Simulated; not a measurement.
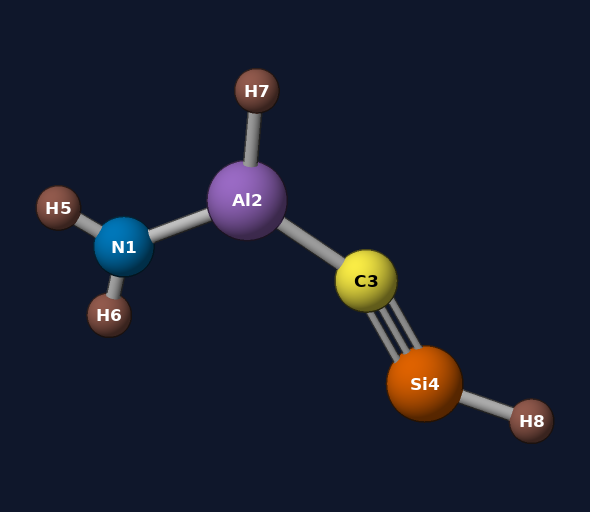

The questions are on Mulliken charges. The computed structure is the end point of a PBE0-D4/def2-TZVP optimisation. No frequency run is at hand to confirm it as a minimum. Level of theory: RKS PBE0-D4/def2-TZVP.

List the Mulliken charges.

```
atom  value (e)
  N1      −0.65
 Al2       0.45
  C3      −0.28
 Si4       0.05
  H5       0.23
  H6       0.23
  H7      −0.10
  H8       0.06
```

Mulliken values depend strongly on the basis set and can even reverse the polarity of a bond.

Cost: the PBE0-D4/def2-TZVP relaxation behind this (8 atoms in its input) took 61 s of wall time on 2 threads of Arm Neoverse V2. The host was shared, so the time is rough. The program was a development build.
